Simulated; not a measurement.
**Atomic calculation for Ac²⁺**

The Ac²⁺ ion in the configuration [Rn] 7s1 (7s: 0.875 up, 0.125 down). Computed at this level: scalar-relativistic Kohn-Sham, r2SCAN, spin-polarised, spherical densities, finite nucleus (the in-house radial solver).

### Key numbers

| quantity | value |
| --- | --- |
| outcome | converged |
| total energy | −25693.9282 hartree |
| kinetic energy | 29796.3219 hartree |
| electron–nucleus energy | −64633.7181 hartree |
| Hartree energy | 9588.2749 hartree |
| exchange–correlation energy | −444.806914 hartree |
| radius at density 0.001 e/bohr³ | 4.56 bohr |
| SCF iterations | 35 |
| hardware | 1 CPU thread, shared host |
| wall time | 0.95 s |

### Input
```
Z 89
configuration [Rn] 7s0.875 7s0.125
relativity scalar-relativistic
functional r2scan,r2scan
spin polarised
nucleus finite rms 5.6697 fm
c 137.035999084
```

Energies in input and log are in hartree, lengths in bohr (the nuclear radius in fm).

### Log
```
1s      1   1.0000       -3936.88132880
2s      1   1.0000        -728.52149345
2p      1   3.0000        -612.07280226
3s      1   1.0000        -182.58648771
3p      1   3.0000        -149.84806289
3d      1   5.0000        -119.84853832
4s      1   1.0000         -46.06915837
4p      1   3.0000         -35.31966175
4d      1   5.0000         -23.92482598
4f      1   7.0000         -11.68679826
5s      1   1.0000         -10.32760716
5p      1   3.0000          -7.08900562
5d      1   5.0000          -3.52450804
6s      1   1.0000          -2.04149079
6p      1   3.0000          -1.26602559
7s      1   0.8750          -0.54856802
1s      2   1.0000       -3936.88108467
2s      2   1.0000        -728.52137779
2p      2   3.0000        -612.07269221
3s      2   1.0000        -182.58632563
3p      2   3.0000        -149.84789866
3d      2   5.0000        -119.84837355
4s      2   1.0000         -46.06874363
4p      2   3.0000         -35.31921029
4d      2   5.0000         -23.92431967
4f      2   7.0000         -11.68630840
5s      2   1.0000         -10.32691646
5p      2   3.0000          -7.08813820
5d      2   5.0000          -3.52269722
6s      2   1.0000          -2.03966674
6p      2   3.0000          -1.26351796
7s      2   0.1250          -0.49430713
Etot -25693.928245372797
Ekin 29796.321858632313
Encl -64633.71813034539
Eh 9588.27494041371
Exc -444.80691407343045
err 5.788958258785935e-06
it 35
```

### Orbitals

```
orbital  occupation  energy (eV)  ⟨r⟩ (bohr)  outer maximum (bohr)
  1s up           1    −107128.0     0.01433               0.00862
1s down           1    −107128.0     0.01433               0.00862
  2s up           1     −19824.1     0.06020                0.0508
2s down           1     −19824.1     0.06020                0.0508
  2p up           3     −16655.3     0.05562                0.0430
2p down           3     −16655.3     0.05562                0.0430
  3s up           1      −4968.4      0.1552                 0.143
3s down           1      −4968.4      0.1552                 0.143
  3p up           3      −4077.6      0.1587                 0.145
3p down           3      −4077.6      0.1587                 0.145
  3d up           5      −3261.2      0.1443                 0.119
3d down           5      −3261.2      0.1443                 0.119
  4s up           1      −1253.6      0.3376                 0.320
4s down           1      −1253.6      0.3376                 0.320
  4p up           3     −961.097      0.3621                 0.341
4p down           3     −961.085      0.3621                 0.341
  4d up           5     −651.028      0.3772                 0.344
4d down           5     −651.014      0.3772                 0.344
  4f up           7     −318.014      0.3789                 0.303
4f down           7     −318.001      0.3789                 0.303
  5s up           1     −281.029      0.7161                 0.675
5s down           1     −281.010      0.7160                 0.675
  5p up           3     −192.902      0.8054                 0.748
5p down           3     −192.878      0.8052                 0.748
  5d up           5      −95.907      0.9608                 0.856
5d down           5      −95.857      0.9605                 0.856
  6s up           1      −55.552       1.602                  1.47
6s down           1      −55.502       1.603                  1.47
  6p up           3      −34.450       1.948                  1.74
6p down           3      −34.382       1.936                  1.74
  7s up       0.875      −14.927       3.734                  3.47
7s down       0.125      −13.451       3.793                  3.50
```

### Slater integrals of the outer shells (hartree)

| integral | value |
| --- | --- |
| F0(7s,7s) | 0.2407 |
| F0(7s,6p) | 0.2892 |
| G1(7s,6p) | 0.0314 |
| F0(7s,6s) | 0.2970 |
| G0(7s,6s) | 0.0145 |
| F0(6p,6p) | 0.4621 |
| F2(6p,6p) | 0.2529 |
| F0(6p,6s) | 0.5024 |

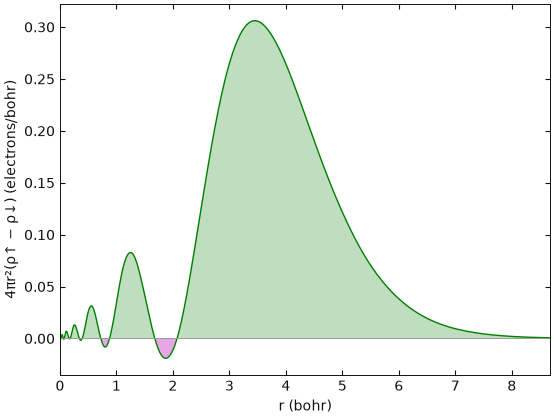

**Figure 1.** The radial spin density. The curve integrates to 0.75 unpaired electrons, held by 7s (+0.75). Its largest value, 0.306 electrons/bohr, lies near r = 3.5 bohr. Regions of the opposite sign hold 0.0059 electrons in all, from the polarisation of filled shells.

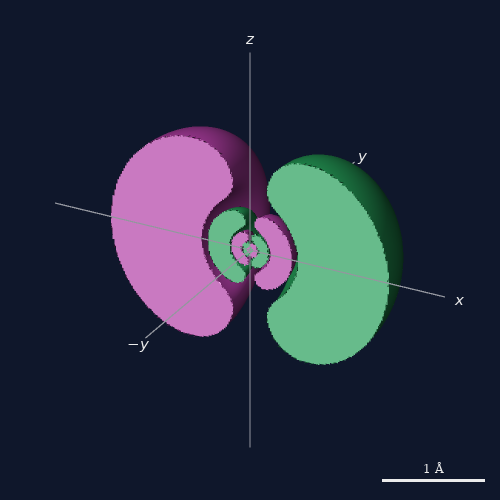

**Figure 2.** The 6p(x) orbital of down spin. The radial function comes from the spherical calculation and is multiplied by a real spherical harmonic; the overall sign is chosen so that the largest lobe of P(r) is positive; at the scalar-relativistic level it is the large component. The surface of constant |ψ| that holds about 85 % of the electron is drawn, green where ψ is positive and pink where it is negative, with the half in front of the xz plane cut away and the cut face painted. It has the nodal plane yz and 4 radial nodes, at r = 0.0622, 0.177, 0.411 and 0.951 bohr. The outermost maximum of P² lies at 1.74 bohr, ⟨r⟩ = 1.94 bohr, 90 % of the charge lies within 2.77 bohr, and the eigenvalue is −34.4 eV, with 3 electrons in the shell for this spin.

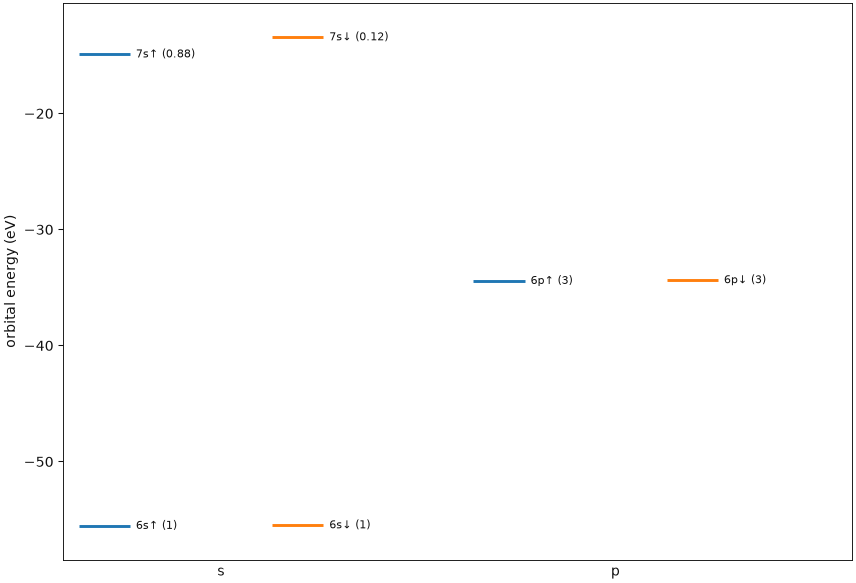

**Figure 3.** The outer levels are drawn by angular momentum (occupations in brackets, up spins at the left of each column and down spins at the right). The highest occupied level is 7s down at −13.5 eV. The highest 4 occupied levels, from the top down, are 7s down (−13.5 eV), 7s up (−14.9 eV), 6p down (−34.4 eV), 6p up (−34.5 eV). The largest exchange splitting (down less up) among the shells drawn in both spins is that of 7s, 1.48 eV.

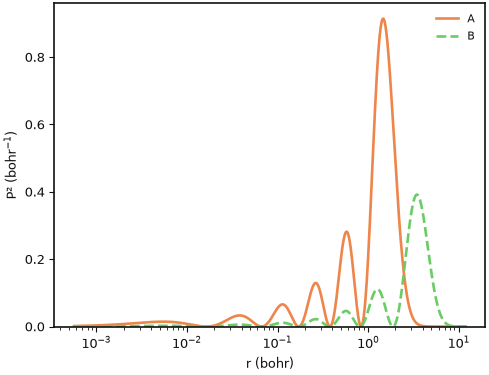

**Figure 4.** The radial probability densities P² of 6s up and 7s up. A is 6s up; B is 7s up. 6s up: outer maximum at 1.47 bohr, ⟨r⟩ = 1.60 bohr, 5 nodes, eigenvalue −55.6 eV; 7s up: outer maximum at 3.47 bohr, ⟨r⟩ = 3.73 bohr, 6 nodes, eigenvalue −14.9 eV.
